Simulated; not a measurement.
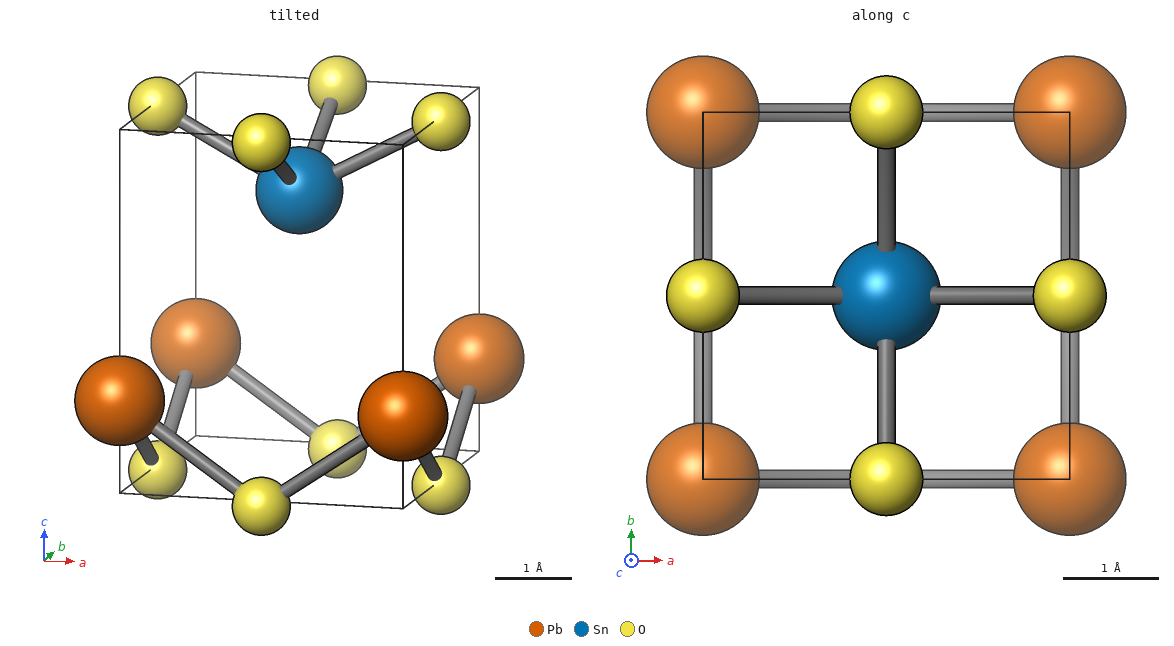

A ball-and-stick rendering, viewed slightly off an axis and along the c axis. One conventional unit cell is framed, with atoms on its boundary repeated.

SnPbO₂, space group P4mm (No. 99), a = 3.868 Å, b = 3.868 Å, c = 4.898 Å, α = 90.00°, β = 90.00°, γ = 90.00°. The initial geometry was a structure type filled with these elements by a generator (whether the compound takes this form wasn't checked). Earlier steps of the study, as a rule a relaxation of our own, may have changed the cell and positions, so they can lie some per cent off the listed ones. It was run through an electronic-structure code as a DFT input.

This one geometry was computed with an electronic-structure code (DFT, plane waves, PAW) at five levels of theory: r2SCAN, PBE, PBE0, PBE with spin-orbit coupling and HSE06.

**Which level gives the highest pressure at this volume, and what does that say about its equilibrium volume?**

Highest: PBE (4.9 GPa) and PBE with spin-orbit coupling (4.8 GPa), which points to the largest equilibrium volume. Lowest, with the smallest volume: PBE0 (0.6 GPa) and HSE06 (0.7 GPa). Levels within 0.5 GPa of each other can't be told apart.

**How does the band gap change with the level of theory?**

PBE with spin-orbit coupling: a gap of 0.30 eV, indirect; PBE: a gap of 0.56 eV, indirect; r2SCAN: a gap of 0.78 eV, indirect; HSE06: a gap of 1.03 eV, indirect; PBE0: a gap of 1.67 eV, indirect.

**Collect the results in a table.**

| level | cutoff (eV) | k-mesh of the run's cell | gap (eV) | pressure (GPa) |
| --- | --- | --- | --- | --- |
| r2SCAN | 500 | 6×6×6 | 0.78 | 1.2 |
| PBE | 420 | 6×6×6 | 0.56 | 4.9 |
| PBE0 | 420 | 4×4×4 | 1.67 | 0.6 |
| PBE with spin-orbit coupling | 420 | 6×6×6 | 0.30 | 4.8 |
| HSE06 | 420 | 4×4×4 | 1.03 | 0.7 |

Gaps are taken on the k-mesh, the band path or extra points of each run.

Timing: 5 timed runs behind this (inputs of 4 atoms) needed 5 to 45 s of wall time each (median 20 s), on 4 threads of Arm Neoverse V1. Of these: PBE band structure, 5 s; r2SCAN single point, 6.7 s; PBE0 single point, 45 s; HSE06 single point, 45 s. Launch command: `dft run input.yaml --threads 4 --pin off --max-ram 6451MiB --backend cpu --events-out ev --progress --plain --runs-dir out`. This isn't a like-for-like benchmark. The hosts were shared, and the program was a development build.
